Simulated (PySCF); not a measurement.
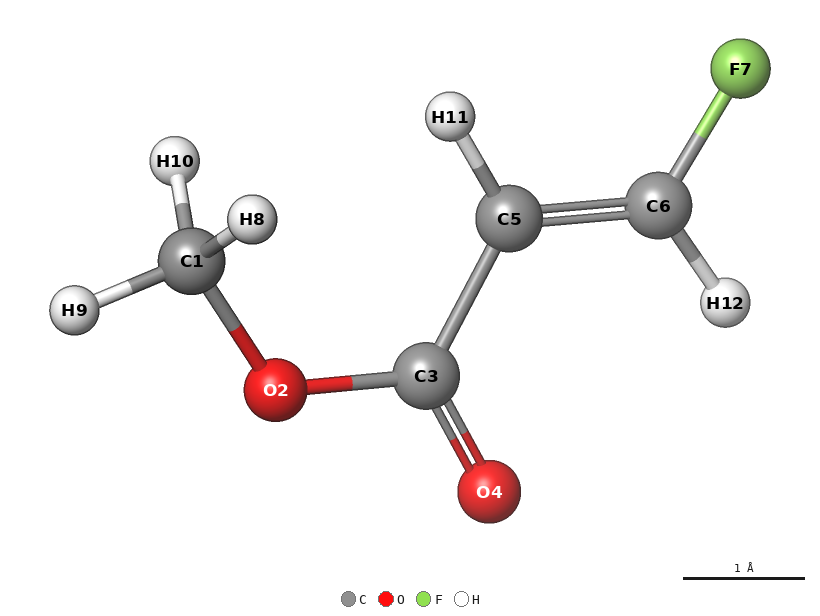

Numbered structure. Geometry: an end point of a reaction path computed with GFN2-xTB.

> What is the geometry at C1?

C1 has 4 neighbours (O2 at 1.41, H8 at 1.09, H9 at 1.09, H10 at 1.09 Å); the arrangement is tetrahedral.

> Describe the coordination of atom 5.

C5 has 3 neighbours (C3 at 1.48, C6 at 1.33, H11 at 1.08 Å); the arrangement is trigonal planar.

> What is the geometry at C6?

C6 has 3 neighbours (C5 at 1.33, F7 at 1.33, H12 at 1.08 Å); the arrangement is trigonal planar.

> How are the neighbours of atom 2 arranged?

O2 has 2 neighbours (C1 at 1.41, C3 at 1.34 Å); the arrangement is bent.

> What is the dihedral angle C3–C5–C6–F7?

180° in size, that is anti.

The PBE0/pcSseg-1 NMR shielding run behind this (12 atoms in its input) took 8.8 s on one thread of Intel Xeon 6975P-C, with a peak memory of 0.71 GiB. The host was shared with other jobs, which can slow a run.
